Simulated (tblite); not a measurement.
# Run report: B2H5O (charge −1), geometry relaxation

- system: B2H5O, charge −1, SMILES BO[BH3-]
- method: GFN2-xTB geometry optimisation, gas phase (tblite 0.8.0)

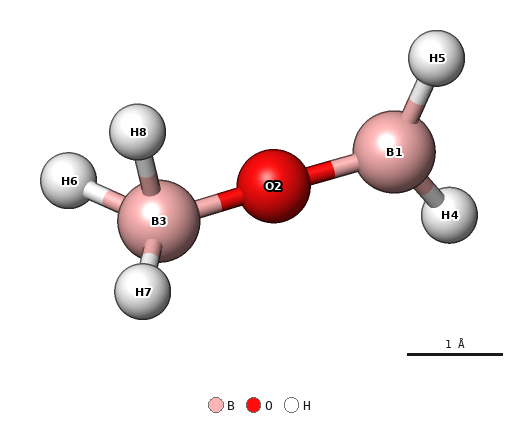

Fig. 1: The structure as given in the input (ball-and-stick view, seen at a tilt; atoms are numbered from 1 in the order of the input). Bond lengths as drawn: B–H 1.20 to 1.24 Å and B–O 1.31 to 1.36 Å.

Input:
```
{"job": {"kind": "relax", "xc": "GFN2-xTB", "basis": "xTB"}, "charge": -1, "multiplicity": 1}
B      1.252400    -0.215500    -0.342400
O     -0.009000     0.011500     0.097500
B     -1.215400     0.207300     0.581200
H      1.409200    -1.091400    -1.150300
H      2.125900     0.499800     0.070700
H     -1.959600     0.978500    -0.034900
H     -1.585100    -0.361000     1.567000
H     -0.939700     1.174200     1.291000
```

The first line tells a small driver script what to run in tblite; the rest is the geometry in Å.

Run as:
```bash
OMP_NUM_THREADS=1 python <driver script> task.json out
```

The program's output:
```
step      E/eV     max force
  0    -252.65354    8.818
  1    -253.33995    8.213
  2    -253.92796    2.426
  3    -254.33948    1.585
  4    -254.54361    1.559
  5    -254.59804    0.938
  6    -254.64506    0.378
  7    -254.65412    0.329
  8    -254.66365    0.215
  9    -254.66690    0.184
 10    -254.66998    0.184
 11    -254.67384    0.240
 12    -254.68400    0.515
 13    -254.70412    0.852
 14    -254.72457    0.904
 15    -254.73886    0.432
 16    -254.74932    0.249
 17    -254.75307    0.254
 18    -254.75782    0.272
 19    -254.76143    0.210
 20    -254.76360    0.092
 21    -254.76411    0.049
 22    -254.76427    0.042
 23    -254.76442    0.034
 24    -254.76457    0.032
 25    -254.76463    0.027
 26    -254.76465    0.014
 27    -254.76465    0.005
```

Trajectory as extended XYZ (Å, eV, eV/Å), 26 of the 28 frames kept, from step=0 to step=27:
```
8
Properties=species:S:1:pos:R:3:forces:R:3 step=0 energy=-252.65354
B     1.2524   -0.2155   -0.3424   -3.9460   0.7550   1.2750
O    -0.0090    0.0115    0.0975    7.2070  -3.1010  -4.0240
B    -1.2154    0.2073    0.5812   -2.5330   3.8760   3.0020
H     1.4092   -1.0914   -1.1503    0.4340  -0.0200  -0.0700
H     2.1259    0.4998    0.0707    0.2320  -0.2320  -0.2070
H    -1.9596    0.9785   -0.0349   -0.8370  -1.6870  -1.2120
H    -1.5851   -0.3610    1.5670   -0.8650  -1.9250  -0.7910
H    -0.9397    1.1742    1.2910    0.3070   2.3330   2.0260
8
Properties=species:S:1:pos:R:3:forces:R:3 step=1 energy=-253.33995
B     1.1961   -0.2047   -0.3242    6.3060  -0.9270  -2.1920
O     0.0940   -0.0328    0.0400   -7.9680   0.2010   1.9820
B    -1.2515    0.2627    0.6241    1.3010   2.5270   1.2730
H     1.4154   -1.0917   -1.1513    0.6720  -0.1720  -0.2530
H     2.1292    0.4965    0.0678    0.4840  -0.1260  -0.1670
H    -1.9715    0.9544   -0.0522   -0.6070  -1.3870  -0.9150
H    -1.5974   -0.3885    1.5558   -0.6370  -1.4320  -0.8070
H    -0.9353    1.2075    1.3199    0.4490   1.3160   1.0790
8
Properties=species:S:1:pos:R:3:forces:R:3 step=2 energy=-253.92796
B     1.2395   -0.2103   -0.3397   -0.5000   0.0510   0.0370
O     0.0489   -0.0445    0.0414   -0.8520  -0.8820  -0.4390
B    -1.2502    0.3041    0.6496    1.1470   1.8170   1.1270
H     1.4238   -1.0935   -1.1540    0.6200  -0.0650  -0.1590
H     2.1349    0.4942    0.0652    0.4160  -0.0970  -0.1360
H    -1.9811    0.9336   -0.0664   -0.6170  -1.1160  -0.7620
H    -1.6074   -0.4108    1.5445   -0.5760  -1.0840  -0.7780
H    -0.9296    1.2305    1.3393    0.3630   1.3750   1.1100
8
Properties=species:S:1:pos:R:3:forces:R:3 step=3 energy=-254.33948
B     1.2474   -0.2110   -0.3458   -1.5410   0.1090   0.3550
O     0.0216   -0.0780    0.0228    0.1910  -0.6180  -0.5150
B    -1.2332    0.3776    0.6966    0.7610   0.3760   0.3890
H     1.4427   -1.0959   -1.1591    0.5390   0.0720  -0.0360
H     2.1475    0.4902    0.0603    0.2190  -0.0960  -0.1090
H    -2.0018    0.8933   -0.0940   -0.2530  -0.7850  -0.2310
H    -1.6277   -0.4520    1.5196   -0.2720  -0.2850  -0.7940
H    -0.9179    1.2790    1.3794    0.3550   1.2260   0.9400
8
Properties=species:S:1:pos:R:3:forces:R:3 step=4 energy=-254.54361
B     1.2363   -0.2117   -0.3482   -1.5170   0.0430   0.3560
O    -0.0091   -0.1156    0.0014    0.5900  -0.1330  -0.2510
B    -1.2079    0.4427    0.7420    0.1730  -0.7330  -0.3960
H     1.4696   -1.0960   -1.1637    0.3740   0.2040   0.1000
H     2.1616    0.4846    0.0539   -0.1260  -0.1460  -0.0980
H    -2.0225    0.8434   -0.1197    0.2120  -0.3950   0.3850
H    -1.6490   -0.4897    1.4816    0.0510   0.4520  -0.6040
H    -0.9003    1.3455    1.4326    0.2430   0.7080   0.5090
8
Properties=species:S:1:pos:R:3:forces:R:3 step=5 energy=-254.59804
B     1.2206   -0.2126   -0.3463   -0.9120   0.0210   0.2170
O    -0.0169   -0.1223   -0.0021    0.3130  -0.0500  -0.1170
B    -1.1993    0.4436    0.7435    0.1070  -0.4750  -0.2470
H     1.4803   -1.0930   -1.1631    0.2760   0.2050   0.1180
H     2.1622    0.4813    0.0512   -0.2520  -0.1610  -0.0870
H    -2.0228    0.8283   -0.1184    0.2500  -0.2890   0.4050
H    -1.6521   -0.4897    1.4656    0.0900   0.4560  -0.4800
H    -0.8933    1.3676    1.4494    0.1280   0.2940   0.1920
8
Properties=species:S:1:pos:R:3:forces:R:3 step=6 energy=-254.64506
B     1.1938   -0.2139   -0.3422    0.2160  -0.0270  -0.0630
O    -0.0265   -0.1274   -0.0040   -0.2970  -0.0260   0.0560
B    -1.1871    0.4345    0.7395    0.0350   0.0490   0.0150
H     1.4963   -1.0852   -1.1596    0.1140   0.1590   0.1080
H     2.1556    0.4742    0.0467   -0.3550  -0.1250  -0.0350
H    -2.0165    0.8081   -0.1069    0.1880  -0.1400   0.2740
H    -1.6522   -0.4783    1.4399    0.0710   0.2520  -0.2240
H    -0.8847    1.3913    1.4665    0.0270  -0.1420  -0.1310
8
Properties=species:S:1:pos:R:3:forces:R:3 step=8 energy=-254.66365
B     1.1855   -0.2149   -0.3412    0.1320  -0.0350  -0.0500
O    -0.0375   -0.1342   -0.0064   -0.0770  -0.1100  -0.0680
B    -1.1791    0.4347    0.7391    0.0710   0.1840   0.0700
H     1.5096   -1.0735   -1.1525    0.0420   0.0350   0.0160
H     2.1333    0.4653    0.0437   -0.1960   0.0440   0.0760
H    -2.0050    0.7925   -0.0884   -0.0100   0.0490   0.0200
H    -1.6494   -0.4615    1.4180   -0.0170  -0.0180   0.0710
H    -0.8786    1.3948    1.4675    0.0550  -0.1480  -0.1350
8
Properties=species:S:1:pos:R:3:forces:R:3 step=9 energy=-254.66690
B     1.1865   -0.2156   -0.3418   -0.0430  -0.0290  -0.0090
O    -0.0396   -0.1376   -0.0084    0.0270  -0.1220  -0.1090
B    -1.1770    0.4382    0.7403    0.0650   0.0790   0.0310
H     1.5124   -1.0706   -1.1508    0.0490  -0.0040  -0.0170
H     2.1250    0.4646    0.0447   -0.1170   0.0960   0.1040
H    -2.0028    0.7912   -0.0844   -0.0480   0.0860  -0.0260
H    -1.6490   -0.4585    1.4159   -0.0230  -0.0360   0.1050
H    -0.8767    1.3916    1.4643    0.0890  -0.0690  -0.0790
8
Properties=species:S:1:pos:R:3:forces:R:3 step=10 energy=-254.66998
B     1.1874   -0.2170   -0.3428   -0.1690  -0.0160   0.0260
O    -0.0414   -0.1425   -0.0120    0.0600  -0.1230  -0.1230
B    -1.1743    0.4420    0.7416    0.0260  -0.0740  -0.0350
H     1.5156   -1.0683   -1.1497    0.0650  -0.0350  -0.0450
H     2.1153    0.4661    0.0479   -0.0450   0.1300   0.1190
H    -2.0018    0.7925   -0.0813   -0.0580   0.1000  -0.0440
H    -1.6489   -0.4562    1.4167   -0.0140  -0.0210   0.1020
H    -0.8733    1.3867    1.4593    0.1350   0.0390  -0.0020
8
Properties=species:S:1:pos:R:3:forces:R:3 step=11 energy=-254.67384
B     1.1866   -0.2190   -0.3438   -0.2100   0.0020   0.0460
O    -0.0443   -0.1504   -0.0179    0.0270  -0.1210  -0.1180
B    -1.1704    0.4446    0.7420   -0.0360  -0.2110  -0.0990
H     1.5208   -1.0661   -1.1491    0.0770  -0.0530  -0.0610
H     2.1027    0.4703    0.0539    0.0080   0.1450   0.1220
H    -2.0013    0.7957   -0.0780   -0.0520   0.1000  -0.0470
H    -1.6488   -0.4535    1.4194    0.0010   0.0010   0.0870
H    -0.8665    1.3816    1.4533    0.1840   0.1370   0.0700
8
Properties=species:S:1:pos:R:3:forces:R:3 step=12 energy=-254.68400
B     1.1815   -0.2245   -0.3460   -0.2070   0.0470   0.0700
O    -0.0547   -0.1744   -0.0356   -0.0770  -0.1130  -0.0930
B    -1.1605    0.4473    0.7410   -0.1820  -0.4350  -0.2080
H     1.5373   -1.0608   -1.1487    0.0920  -0.0650  -0.0690
H     2.0682    0.4842    0.0725    0.0850   0.1430   0.1080
H    -2.0008    0.8055   -0.0695   -0.0270   0.0890  -0.0460
H    -1.6486   -0.4457    1.4270    0.0330   0.0380   0.0530
H    -0.8437    1.3717    1.4392    0.2830   0.2960   0.1840
8
Properties=species:S:1:pos:R:3:forces:R:3 step=13 energy=-254.70412
B     1.1672   -0.2355   -0.3498   -0.1790   0.1290   0.1070
O    -0.0808   -0.2292   -0.0757   -0.1630  -0.0670  -0.0360
B    -1.1415    0.4466    0.7355   -0.4170  -0.6710  -0.3200
H     1.5756   -1.0496   -1.1485    0.0870  -0.0250  -0.0230
H     1.9939    0.5159    0.1142    0.1330   0.0670   0.0410
H    -1.9996    0.8267   -0.0515    0.0260   0.0580  -0.0430
H    -1.6476   -0.4280    1.4430    0.0870   0.0790   0.0000
H    -0.7883    1.3563    1.4126    0.4260   0.4300   0.2750
8
Properties=species:S:1:pos:R:3:forces:R:3 step=14 energy=-254.72457
B     1.1430   -0.2498   -0.3537   -0.2300   0.2130   0.1520
O    -0.1220   -0.3110   -0.1354    0.0040   0.0940   0.0710
B    -1.1191    0.4356    0.7222   -0.5790  -0.6390  -0.2730
H     1.6341   -1.0319   -1.1472    0.0150   0.1150   0.1270
H     1.8830    0.5629    0.1762    0.0700  -0.1620  -0.1310
H    -1.9966    0.8590   -0.0241    0.0890  -0.0030  -0.0650
H    -1.6445   -0.3995    1.4663    0.1430   0.0720  -0.0600
H    -0.6991    1.3380    1.3755    0.4880   0.3110   0.1790
8
Properties=species:S:1:pos:R:3:forces:R:3 step=15 energy=-254.73886
B     1.1394   -0.2476   -0.3518   -0.0720   0.1820   0.0990
O    -0.1225   -0.3099   -0.1346   -0.1440   0.0160   0.0450
B    -1.1256    0.4246    0.7164   -0.3370  -0.2590  -0.0770
H     1.6347   -1.0300   -1.1453   -0.0030   0.1190   0.1310
H     1.8808    0.5622    0.1763    0.0810  -0.1310  -0.1090
H    -1.9948    0.8618   -0.0234    0.0290  -0.0260  -0.1100
H    -1.6419   -0.3965    1.4677    0.0790  -0.0250  -0.0330
H    -0.6914    1.3388    1.3746    0.3670   0.1240   0.0540
8
Properties=species:S:1:pos:R:3:forces:R:3 step=16 energy=-254.74932
B     1.1308   -0.2439   -0.3487   -0.0280   0.0750   0.0190
O    -0.1322   -0.3206   -0.1415   -0.1150   0.0190   0.0450
B    -1.1322    0.4139    0.7116   -0.0550   0.0990   0.0570
H     1.6436   -1.0231   -1.1406   -0.0520   0.1420   0.1530
H     1.8673    0.5639    0.1811    0.0670  -0.0850  -0.0730
H    -1.9933    0.8647   -0.0228   -0.0160  -0.0240  -0.1180
H    -1.6390   -0.3930    1.4689    0.0120  -0.1020   0.0270
H    -0.6663    1.3413    1.3718    0.1860  -0.1230  -0.1100
8
Properties=species:S:1:pos:R:3:forces:R:3 step=17 energy=-254.75307
B     1.1283   -0.2403   -0.3469   -0.0330   0.0240  -0.0020
O    -0.1347   -0.3193   -0.1398   -0.0920   0.0130   0.0320
B    -1.1377    0.4119    0.7114    0.0640   0.1790   0.0780
H     1.6421   -1.0197   -1.1366   -0.0550   0.1200   0.1280
H     1.8714    0.5609    0.1782    0.0560  -0.0370  -0.0360
H    -1.9938    0.8640   -0.0272   -0.0270  -0.0230  -0.0880
H    -1.6380   -0.3959    1.4692   -0.0160  -0.0960   0.0350
H    -0.6590    1.3418    1.3716    0.1020  -0.1810  -0.1460
8
Properties=species:S:1:pos:R:3:forces:R:3 step=18 energy=-254.75782
B     1.1205   -0.2369   -0.3449   -0.0790  -0.0170   0.0030
O    -0.1449   -0.3287   -0.1455    0.0140   0.0410   0.0230
B    -1.1415    0.4097    0.7100    0.1590   0.1990   0.0820
H     1.6471   -1.0102   -1.1285   -0.0630   0.0840   0.0890
H     1.8619    0.5630    0.1826    0.0160  -0.0100  -0.0140
H    -1.9943    0.8679   -0.0308   -0.0180  -0.0320  -0.0290
H    -1.6362   -0.3972    1.4743   -0.0310  -0.0490   0.0110
H    -0.6338    1.3357    1.3626    0.0010  -0.2160  -0.1650
8
Properties=species:S:1:pos:R:3:forces:R:3 step=19 energy=-254.76143
B     1.1144   -0.2340   -0.3432   -0.0700  -0.0170   0.0230
O    -0.1512   -0.3314   -0.1466    0.0470   0.0270  -0.0030
B    -1.1427    0.4106    0.7100    0.1590   0.1250   0.0560
H     1.6472   -1.0018   -1.1205   -0.0500   0.0180   0.0210
H     1.8583    0.5626    0.1835   -0.0070   0.0290   0.0160
H    -1.9944    0.8696   -0.0341   -0.0130  -0.0310   0.0160
H    -1.6350   -0.3989    1.4776   -0.0340  -0.0010  -0.0140
H    -0.6180    1.3266    1.3531   -0.0330  -0.1500  -0.1150
8
Properties=species:S:1:pos:R:3:forces:R:3 step=21 energy=-254.76411
B     1.1058   -0.2344   -0.3415   -0.0020   0.0170   0.0330
O    -0.1598   -0.3418   -0.1544    0.0350   0.0060  -0.0140
B    -1.1356    0.4114    0.7084    0.0110  -0.0220  -0.0060
H     1.6529   -0.9921   -1.1131   -0.0380  -0.0260  -0.0180
H     1.8379    0.5689    0.1928   -0.0120   0.0240   0.0150
H    -1.9925    0.8743   -0.0293   -0.0040  -0.0230   0.0160
H    -1.6339   -0.3932    1.4816   -0.0160   0.0130  -0.0270
H    -0.5960    1.3103    1.3354    0.0270   0.0110   0.0010
8
Properties=species:S:1:pos:R:3:forces:R:3 step=22 energy=-254.76427
B     1.1049   -0.2348   -0.3410    0.0110   0.0130   0.0190
O    -0.1608   -0.3444   -0.1566    0.0220   0.0070  -0.0050
B    -1.1339    0.4106    0.7076   -0.0050  -0.0170  -0.0080
H     1.6542   -0.9916   -1.1131   -0.0390  -0.0150  -0.0060
H     1.8328    0.5710    0.1954   -0.0070   0.0150   0.0090
H    -1.9921    0.8750   -0.0273   -0.0030  -0.0210   0.0060
H    -1.6340   -0.3913    1.4818   -0.0120   0.0010  -0.0210
H    -0.5924    1.3088    1.3332    0.0330   0.0150   0.0050
8
Properties=species:S:1:pos:R:3:forces:R:3 step=23 energy=-254.76442
B     1.1051   -0.2345   -0.3402    0.0270   0.0050   0.0010
O    -0.1602   -0.3443   -0.1570   -0.0080   0.0010   0.0020
B    -1.1331    0.4101    0.7073   -0.0090  -0.0040  -0.0070
H     1.6530   -0.9920   -1.1134   -0.0320  -0.0060   0.0020
H     1.8315    0.5719    0.1961    0.0030   0.0150   0.0090
H    -1.9920    0.8743   -0.0264   -0.0040  -0.0150  -0.0030
H    -1.6345   -0.3906    1.4809   -0.0090  -0.0100  -0.0110
H    -0.5911    1.3084    1.3325    0.0300   0.0140   0.0060
8
Properties=species:S:1:pos:R:3:forces:R:3 step=24 energy=-254.76457
B     1.1058   -0.2338   -0.3391    0.0270  -0.0050  -0.0170
O    -0.1595   -0.3437   -0.1570   -0.0280  -0.0010   0.0110
B    -1.1327    0.4097    0.7071   -0.0040   0.0080  -0.0040
H     1.6505   -0.9927   -1.1135   -0.0170   0.0010   0.0070
H     1.8313    0.5730    0.1968    0.0090   0.0130   0.0090
H    -1.9923    0.8730   -0.0262   -0.0010  -0.0070  -0.0060
H    -1.6353   -0.3907    1.4798   -0.0020  -0.0130  -0.0030
H    -0.5890    1.3084    1.3321    0.0150   0.0040   0.0020
8
Properties=species:S:1:pos:R:3:forces:R:3 step=25 energy=-254.76463
B     1.1064   -0.2333   -0.3387    0.0140  -0.0060  -0.0160
O    -0.1590   -0.3428   -0.1565   -0.0240  -0.0010   0.0120
B    -1.1329    0.4098    0.7072    0.0000   0.0060  -0.0030
H     1.6483   -0.9931   -1.1133   -0.0050   0.0010   0.0050
H     1.8327    0.5735    0.1967    0.0080   0.0090   0.0080
H    -1.9927    0.8719   -0.0268    0.0020  -0.0020  -0.0030
H    -1.6359   -0.3915    1.4790    0.0020  -0.0070  -0.0020
H    -0.5882    1.3087    1.3322    0.0030  -0.0010   0.0000
8
Properties=species:S:1:pos:R:3:forces:R:3 step=26 energy=-254.76465
B     1.1067   -0.2331   -0.3387    0.0020  -0.0020  -0.0080
O    -0.1589   -0.3422   -0.1560   -0.0110   0.0000   0.0080
B    -1.1331    0.4101    0.7073    0.0020   0.0010  -0.0010
H     1.6473   -0.9933   -1.1132    0.0000  -0.0020   0.0010
H     1.8338    0.5736    0.1965    0.0030   0.0050   0.0040
H    -1.9928    0.8715   -0.0272    0.0030   0.0000  -0.0010
H    -1.6360   -0.3921    1.4787    0.0030  -0.0010  -0.0030
H    -0.5882    1.3089    1.3325   -0.0010  -0.0020   0.0000
8
Properties=species:S:1:pos:R:3:forces:R:3 step=27 energy=-254.76465
B     1.1067   -0.2331   -0.3389   -0.0030   0.0010  -0.0020
O    -0.1589   -0.3421   -0.1557   -0.0030   0.0000   0.0040
B    -1.1331    0.4102    0.7073    0.0010  -0.0010   0.0000
H     1.6471   -0.9934   -1.1132    0.0000  -0.0030   0.0000
H     1.8342    0.5736    0.1965    0.0000   0.0020   0.0020
H    -1.9928    0.8714   -0.0274    0.0030   0.0010   0.0000
H    -1.6360   -0.3923    1.4786    0.0030   0.0000  -0.0030
H    -0.5884    1.3089    1.3326   -0.0010  -0.0010   0.0000
```

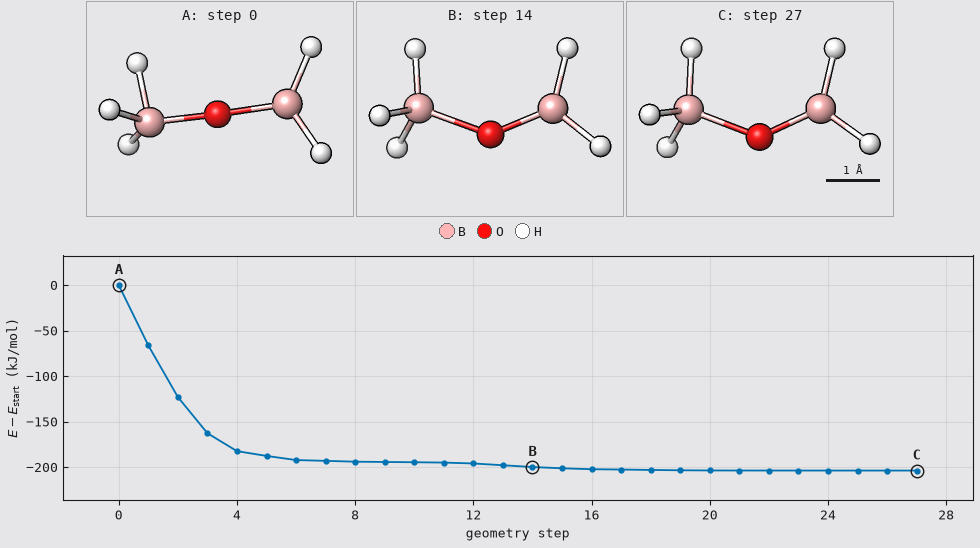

Fig. 2: Frames of the relaxation (ball-and-stick view, seen at a tilt) above the curves, on which the letters mark them (steps are counted from 0).

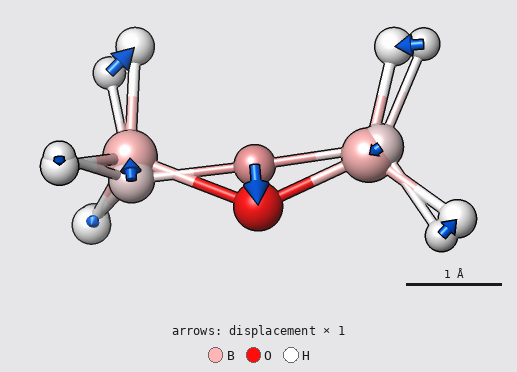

Fig. 3: Start (faint) and end (solid) with the displacements as blue arrows, at true length (ball-and-stick view, seen at a tilt). The two geometries are laid on each other by the best rigid fit. The energy falls by 203.7 kJ/mol in 27 geometry steps. The largest force component goes from 7.2 to 0.004 eV/Å. The atom that moves furthest after the best rigid fit is O2 (0.46 Å). Largest moves by element: O 0.46 Å, H 0.39 Å, B 0.26 Å. Among the contacts that change: O2–B3 1.314 → 1.503 Å, B1–O2 1.355 → 1.283 Å, B3–H7 1.196 → 1.221 Å, B3–H6 1.236 → 1.221 Å. Among the angles that change: B1–O2–B3 177.2° → 132.7°, H6–B3–H8 86.1° → 110.1°, H7–B3–H8 88.1° → 110.1°. (Atoms are counted from 1 in the order of the input.)

Summary:

```json
{"quantity": "outcome", "value": "converged"}
{"quantity": "total energy", "value": "−254.7647 eV"}
{"quantity": "hardware", "value": "1 CPU thread, shared host"}
{"quantity": "peak memory", "value": "0.35 GiB"}
```

Run time: the GFN2-xTB geometry optimisation behind this (8 atoms in its input) took 0.09 s of wall time on one thread of Arm Neoverse V2. The machine was shared with other jobs, which can slow a run.
